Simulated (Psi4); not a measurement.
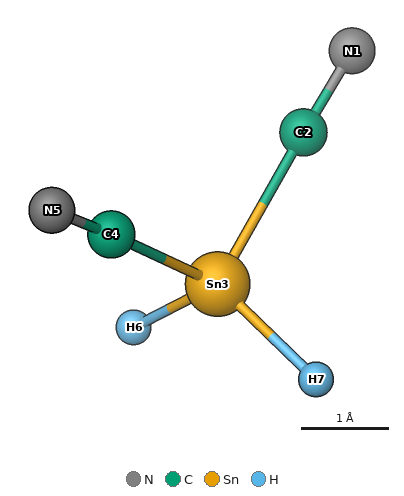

The structure (ball-and-stick view, seen at a tilt; atoms are numbered from 1 in the order of the input). Sticks mark near contacts.

## Run report: C$_{2}$H$_{2}$N$_{2}$Sn, single-point calculation

C$_{2}$H$_{2}$N$_{2}$Sn, SMILES N#[C][SnH2][C]#N, computed with PBE0/def2-SVPD, RKS, core potentials def2 (Psi4 1.11).

The geometry comes from this level: PBE0-D4/def2-TZVP.

### The input (calc.in)
```
memory 1600 mb

molecule system {
  0 1
  N      1.155100     2.513500    -0.842700
  C      0.595900     1.521500    -0.671100
  Sn    -0.453200    -0.278100    -0.416200
  C      0.257200    -1.054400     1.399500
  N      0.623600    -1.509700     2.391800
  H     -2.095200     0.073600    -0.246800
  H     -0.022200    -1.334400    -1.660100
  symmetry c1
}

set basis def2-SVPD
set scf_type df
set soscf true

energy_value, wavefunction = energy("pbe0", return_wfn=True)
```

Run as:
```bash
psi4 -n 1 calc.in calc.out
```

### The program's output
```
Psi4 1.11 release

   => Loading Basis Set <=

    Name: DEF2-SVPD
    Role: ORBITAL
    Keyword: BASIS

    !!!  WARNING: ECP capability is in beta. Please check occupations closely.  !!!

         ---------------------------------------------------------
                                   SCF
                              RKS Reference
                        1 Threads,   1525 MiB Core
         ---------------------------------------------------------

  ==> Geometry <==

    Molecular point group: c1
    Full point group: C1

    Geometry (in Angstrom), charge = 0, multiplicity = 1:

       Center              X                  Y                   Z               Mass
    ------------   -----------------  -----------------  -----------------  -----------------
         N            1.277735052130     2.599479982140    -0.719702852001    14.003074004430
         C            0.718535052130     1.607479982140    -0.548102852001    12.000000000000
         SN          -0.330564947870    -0.192120017860    -0.293202852001   119.902201630000
         C            0.379835052130    -0.968420017860     1.522497147999    12.000000000000
         N            0.746235052130    -1.423720017860     2.514797147999    14.003074004430
         H           -1.972564947870     0.159579982140    -0.123802852001     1.007825032230
         H            0.100435052130    -1.248420017860    -1.537102852001     1.007825032230

  Running in c1 symmetry.

  Rotational constants: A =      0.15042  B =      0.06510  C =      0.04648 [cm^-1]
  Rotational constants: A =   4509.58894  B =   1951.64025  C =   1393.47031 [MHz]
  Nuclear repulsion =  198.071568986573311

  Charge       = 0
  Multiplicity = 1
  Electrons    = 50
  Nalpha       = 25
  Nbeta        = 25

  ==> Algorithm <==

  SCF Algorithm Type is DF.
  DIIS enabled.
  MOM disabled.
  Fractional occupation disabled.
  Guess Type is SAD.
  Energy threshold   = 1.00e-06
  Density threshold  = 1.00e-06
  Integral threshold = 1.00e-12

  ==> Primary Basis <==

  Basis Set: DEF2-SVPD
    Blend: DEF2-SVPD
    Number of shells: 52
    Number of basis functions: 128
    Number of Cartesian functions: 139
    Spherical Harmonics?: true
    Max angular momentum: 2

  Core potential: DEF2-SVPD
    Number of shells: 4
    Number of ECP primitives: 18
    Number of ECP core electrons: 28
    Max angular momentum: 3

  ==> DFT Potential <==

   => LibXC <=

    Version 7.1.2

   => Composite Functional: PBE0 <=

    PBE0 Hyb-GGA Exchange-Correlation Functional

    Deriv               =              1
    GGA                 =           TRUE
    Meta                =          FALSE

    Exchange Hybrid     =           TRUE
    MP2 Hybrid          =          FALSE

   => Exchange Functionals <=

    0.7500   Perdew, Burke & Ernzerhof

   => Exact (HF) Exchange <=

    0.2500               HF

   => Correlation Functionals <=

    1.0000   Perdew, Burke & Ernzerhof

   => LibXC Density Thresholds  <==

    XC_HYB_GGA_XC_PBEH:  1.00E-15

   => Molecular Quadrature <=

    Radial Scheme          =       TREUTLER
    Pruning Scheme         =           NONE
    Nuclear Scheme         =       TREUTLER

    Blocking Scheme        =         OCTREE
    BS radius alpha        =              1
    Pruning alpha          =              1
    Radial Points          =             75
    Spherical Points       =            302
    Total Points           =         152903
    Total Blocks           =           1216
    Max Points             =            256
    Max Functions          =            126
    Weights Tolerance      =       1.00E-15

   => Loading Basis Set <=

    Name: (DEF2-SVPD AUX)
    Role: JKFIT
    Keyword: DF_BASIS_SCF

  ==> Integral Setup <==

  DFHelper Memory: AOs need 0.073 GiB; user supplied 0.660 GiB.
  SCF_SUBTYPE=INCORE selected. In-core MEM_DF algorithm will be used.
  Using in-core AOs.

  ==> MemDFJK: Density-Fitted J/K Matrices <==

    J tasked:                   Yes
    K tasked:                   Yes
    wK tasked:                   No
    Memory [MiB]:               675
    Algorithm:                 Core
    Schwarz Cutoff:           1E-12
    Mask sparsity (%):       1.9043
    Fitting Condition:        1E-10

   => Auxiliary Basis Set <=

  Basis Set: (DEF2-SVPD AUX)
    Blend: DEF2-UNIVERSAL-JKFIT
    Number of shells: 158
    Number of basis functions: 558
    Number of Cartesian functions: 713
    Spherical Harmonics?: true
    Max angular momentum: 5

  Cached 100.0% of DFT collocation blocks in 0.458 [GiB].

  Minimum eigenvalue in the overlap matrix is 3.0394921176E-04.
  Reciprocal condition number of the overlap matrix is 4.4112965953E-05.
    Using symmetric orthogonalization.

  ==> Pre-Iterations <==

  SCF Guess: Superposition of Atomic Densities via on-the-fly atomic UHF (no occupation information).

   -------------------------
    Irrep   Nso     Nmo
   -------------------------
     A        128     128
   -------------------------
    Total     128     128
   -------------------------

  ==> Iterations <==

                           Total Energy        Delta E     RMS |[F,P]|

   @DF-RKS iter SAD:  -398.96361636500046   -3.98964e+02   0.00000e+00
   @DF-RKS iter   1:  -400.56605410360061   -1.60244e+00   4.95736e-03 ADIIS/DIIS
   @DF-RKS iter   2:  -400.56616502901329   -1.10925e-04   5.15218e-03 ADIIS/DIIS
   @DF-RKS iter   3:  -400.73896159874073   -1.72797e-01   2.83861e-03 SOKS, nmicro=5
   @DF-RKS iter   4:  -400.79732082958071   -5.83592e-02   1.07954e-04 SOKS, nmicro=5
   @DF-RKS iter   5:  -400.79744619023126   -1.25361e-04   3.23760e-06 SOKS, nmicro=5
   @DF-RKS iter   6:  -400.79744629761035   -1.07379e-07   1.44901e-07 SOKS, nmicro=conv
  Energy and wave function converged.

  ==> Post-Iterations <==

   Electrons on quadrature grid:
      Ntotal   =   50.0000157546 ; deviation = 1.575e-05

    Orbital Energies [Eh]
    ---------------------

    Doubly Occupied:

       1A    -14.419961     2A    -14.419934     3A    -10.284601
       4A    -10.284579     5A     -5.223469     6A     -3.558000
       7A     -3.556234     8A     -3.553668     9A     -1.125781
      10A     -1.123466    11A     -1.120355    12A     -1.117422
      13A     -1.117282    14A     -0.943451    15A     -0.942364
      16A     -0.642471    17A     -0.505709    18A     -0.455820
      19A     -0.418980    20A     -0.396846    21A     -0.392261
      22A     -0.384312    23A     -0.379391    24A     -0.377526
      25A     -0.370995

    Virtual:

      26A     -0.048125    27A     -0.045247    28A     -0.044343
      29A     -0.034843    30A     -0.001091    31A      0.011061
      32A      0.040766    33A      0.051697    34A      0.079266
      35A      0.084408    36A      0.090603    37A      0.091356
      38A      0.099725    39A      0.118356    40A      0.141271
      41A      0.155403    42A      0.173227    43A      0.207108
      44A      0.226062    45A      0.226519    46A      0.234199
      47A      0.235699    48A      0.238580    49A      0.247473
      50A      0.249829    51A      0.279435    52A      0.299610
      53A      0.312345    54A      0.320912    55A      0.335363
      56A      0.358253    57A      0.363508    58A      0.372511
      59A      0.378384    60A      0.391539    61A      0.435166
      62A      0.443335    63A      0.446168    64A      0.470687
      65A      0.511976    66A      0.535875    67A      0.536984
      68A      0.547811    69A      0.549051    70A      0.565416
      71A      0.600510    72A      0.605896    73A      0.619239
      74A      0.649465    75A      0.673950    76A      0.675746
      77A      0.677583    78A      0.721302    79A      0.740880
      80A      0.754042    81A      0.767646    82A      0.794604
      83A      0.817578    84A      0.882735    85A      0.898739
      86A      0.942920    87A      0.959242    88A      0.996652
      89A      1.126523    90A      1.141715    91A      1.147549
      92A      1.171917    93A      1.238457    94A      1.257750
      95A      1.264959    96A      1.272540    97A      1.541230
      98A      1.567413    99A      1.636365   100A      1.694073
     101A      1.713700   102A      1.719405   103A      1.775086
     104A      1.775113   105A      1.779099   106A      1.779812
     107A      1.796575   108A      1.798779   109A      1.801623
     110A      1.832801   111A      1.855191   112A      1.986328
     113A      2.430788   114A      2.437159   115A      2.443678
     116A      2.444959   117A      2.577380   118A      2.619026
     119A      2.867144   120A      2.885940   121A      2.886286
     122A      2.910152   123A      3.479428   124A      3.494288
     125A     15.738126   126A     16.022595   127A     16.428835
     128A     52.469204

    Final Occupation by Irrep:
              A
    DOCC [    25 ]
    NA   [    25 ]
    NB   [    25 ]

  @DF-RKS Final Energy:  -400.79744629761035

   => Energetics <=

    Nuclear Repulsion Energy =            198.0715689865733111
    One-Electron Energy =               -1020.3307102631347334
    Two-Electron Energy =                 454.2134503371739243
    DFT Exchange-Correlation Energy =     -32.7517553582228373
    Empirical Dispersion Energy =           0.0000000000000000
    VV10 Nonlocal Energy =                  0.0000000000000000
    Total Energy =                       -400.7974462976103496

Computation Completed

Properties will be evaluated at   0.000000,   0.000000,   0.000000 [a0]

Properties computed using the SCF density matrix

 Multipole Moments:

 ------------------------------------------------------------------------------------
     Multipole            Electronic (a.u.)      Nuclear  (a.u.)        Total (a.u.)
 ------------------------------------------------------------------------------------

 L = 1.  Multiply by 2.5417464519 to convert [e a0] to [Debye]
 Dipole X            :        -23.2219059           21.9462448           -1.2756611
 Dipole Y            :        -13.4951596           12.7541379           -0.7410217
 Dipole Z            :        -20.5967300           19.4654214           -1.1313086
 Magnitude           :                                                    1.8591083

 ------------------------------------------------------------------------------------

	total time  =         22 seconds =       0.37 minutes

    Psi4 run time: 0:00:21.75
```

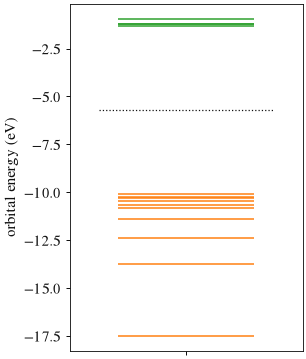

Orbital energies near the frontier; the dotted line parts filled from empty levels, and levels within 0.02 eV of each other stand side by side. Highest filled −10.10 eV, lowest empty −1.31 eV, 8.79 eV apart.

### Summary

| quantity | value |
| --- | --- |
| outcome | converged |
| total energy | −400.797446 hartree |
| basis functions | 128 |
| HOMO | −10.10 eV |
| LUMO | −1.31 eV |
| dipole moment | 4.73 D |
| hardware | 1 thread of AMD EPYC (Zen 3), 24 GiB of memory available, shared host |
| wall time | 23 s |
| peak memory | 0.76 GiB |
